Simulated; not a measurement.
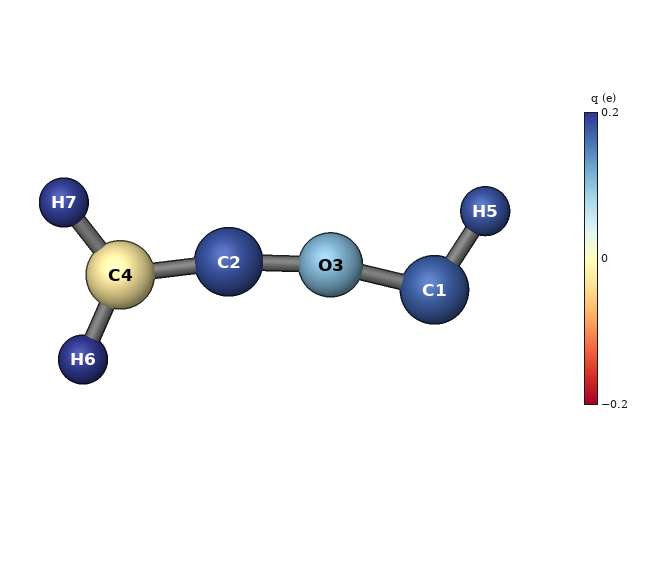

Atoms are coloured by their Mulliken charges. The species has charge +1 and is a spin singlet. The geometry was computed by an optimisation with PBE-D4/def2-SVP. No frequency run is at hand to confirm it as a minimum. Level of theory: RKS PBE-D4/def2-SVP.

**Which atom carries the highest charge (most positive or least negative)?**

H6 (0.20 e).

**And the lowest?**

C4 (−0.03 e).

List the Mulliken charges.

| atom | value (e) |
| --- | --- |
| C1 | 0.17 |
| C2 | 0.18 |
| O3 | 0.11 |
| C4 | −0.03 |
| H5 | 0.18 |
| H6 | 0.20 |
| H7 | 0.19 |

Mulliken values depend strongly on the basis set and can even reverse the polarity of a bond.

Timing: the run behind this (7 atoms in its input) took 13 s of wall time on 2 threads of Arm Neoverse V2. The host was shared, and the program was a development build.
